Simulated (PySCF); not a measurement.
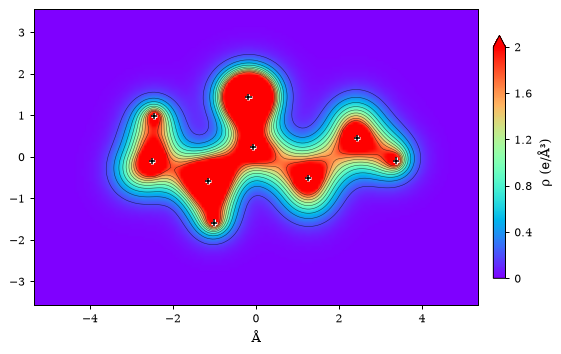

The total electron density on a plane through atoms (crosses mark nuclei in the plane).

Method: PySCF 2.14.0, PBE0/def2-SVPD, SCF density, gas phase.

Candidates:
A. C₄H₉BO₂S
B. C₆H₇PS (SMILES c1pc(C2CC2)cs1)
C. C₄H₉NO (SMILES CCC(=O)NC)

**Which system is this?**

Candidate C: C₄H₉NO on the plane of atoms O4, C3 and N5, which holds C, O, N and H. C–O (1.21 Å): the density is about 3.3 e/Å³ at the midpoint. C–N (1.36 Å): the density is about 2.4 e/Å³ at the midpoint.

Run times: 3 timed runs behind this (TDDFT PBE0/def2-SVPD; inputs of 15 to 17 atoms) took 21 to 42 s of wall time each, on one thread of Arm Neoverse V2. The hosts were shared with other jobs.
